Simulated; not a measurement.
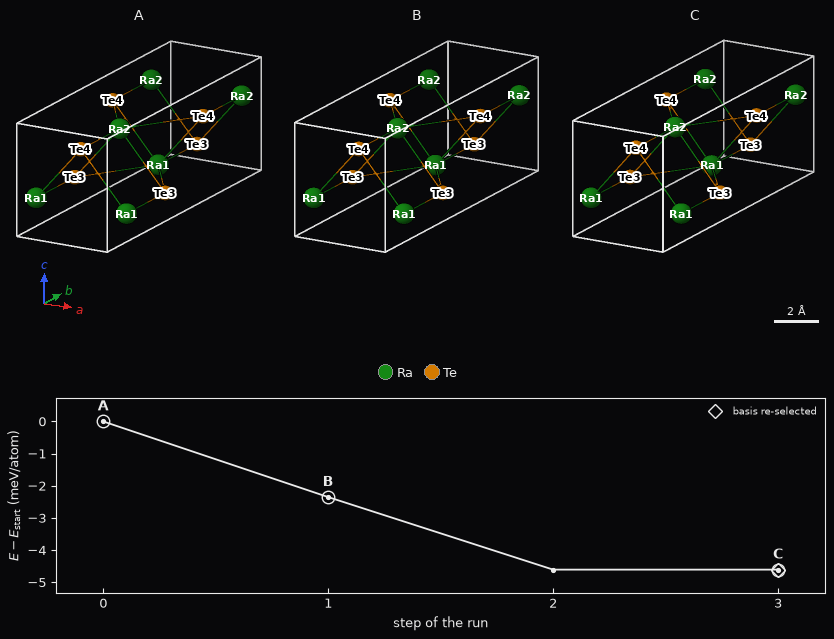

Frames of a relaxation of a crystal of RaTe (built on the CrB type) (coarse preliminary run), marked on the history of the run. Style: ball-and-stick. Shown: the conventional cell (2 times the calculation's cell), from a free direction. Lengths and directions refer to the drawn axes.

Case: volume 45.587 Å^3/atom.

The calculation used DFT PBE, scalar-relativistic, plane waves, PAW. Settings: plane-wave cutoff 600 eV; k-point mesh 4 × 4 × 4; occupations gaussian; smearing width 0.05 eV; no spin polarisation; cell relaxed at fixed volume; force threshold 0.04 eV/Å; at most 40 steps.

### Describe the path.

The energy falls by 4.6 meV per atom in 2 accepted moves (3 points after the start). Largest force component: 0.1 eV/Å at the start, 0.032 eV/Å at the end. Pressure: 0.06 GPa at the start and −0.45 GPa at the end. The SCF was repeated once at an unchanged geometry on a basis and grid sized afresh for the cell, which shifted the energy by less than 0.05 meV per atom at most. The largest moves relative to the cell, 0.069 Å, are those of Ra1 and Ra2. Ra2 goes along +b. By element the largest moves are Ra 0.069 Å, Te 0.030 Å. The drawn cell changes at constant volume: a 4.749 → 4.743 Å (−0.1 %), b 14.146 → 13.858 Å (−2.0 %), c 5.428 → 5.548 Å (+2.2 %). Some distances before and after: Ra1–Te3 4.248 → 4.106 Å, Ra1–Te4 3.607 → 3.650 Å, Ra1–Te3 (another image) 3.551 → 3.578 Å. The space group stays Cmcm (No. 63). Cost: 25 s on 2 threads of Intel(R) Xeon(R) 6975P-C (Granite Rapids), with other jobs on the host, peak memory 1.1 GiB. From step 0 to 1: Ra atoms move most (0.04 Å), energy −2.3 meV per atom. From step 1 to 3: Ra atoms move most (0.03 Å), energy −2.3 meV per atom.

```json
{"step": "0", "E − E(0), meV/atom": "0.00", "largest force component, eV/Å": "0.1049", "pressure, GPa": "0.06", "note": ""}
{"step": "1", "E − E(0), meV/atom": "-2.35", "largest force component, eV/Å": "0.0491", "pressure, GPa": "-0.15", "note": ""}
{"step": "2", "E − E(0), meV/atom": "-4.60", "largest force component, eV/Å": "0.0320", "pressure, GPa": "-0.45", "note": ""}
{"step": "3", "E − E(0), meV/atom": "-4.60", "largest force component, eV/Å": "0.0320", "pressure, GPa": "-0.45", "note": "same geometry, new basis"}
```
